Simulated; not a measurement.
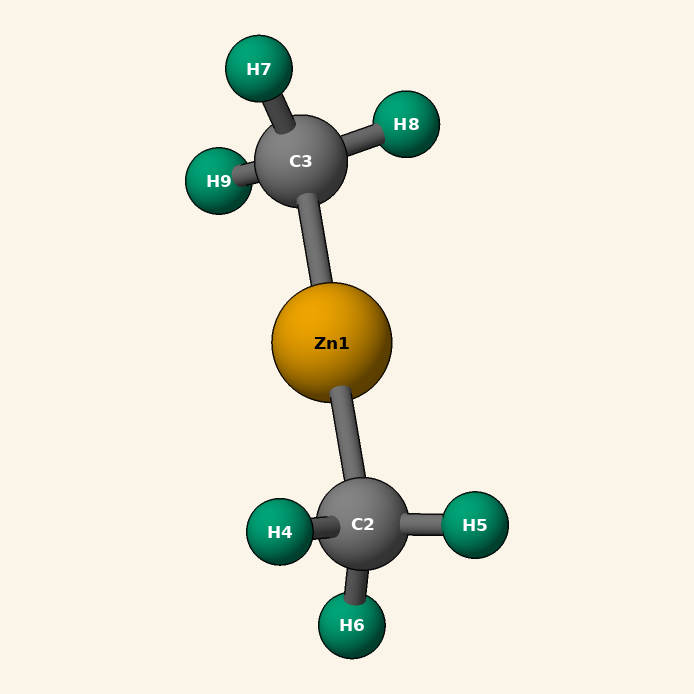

The questions are on Mulliken charges. The computed structure is the end point of a PBE0-D4/def2-TZVP optimisation. Properties computed with RKS PBE0-D4/def2-TZVP.

List the Mulliken charges.

```tsv
atom	value (e)
Zn1	0.42
C2	−0.61
C3	−0.61
H4	0.13
H5	0.13
H6	0.13
H7	0.13
H8	0.13
H9	0.13
```

Mulliken values depend strongly on the basis set and can even reverse the polarity of a bond.

Time and hardware: the PBE0-D4/def2-TZVP vibrational analysis behind this (9 atoms in its input) needed 40 s of wall time on 8 threads of Arm Neoverse V2. The host was shared, and the program was a development build.
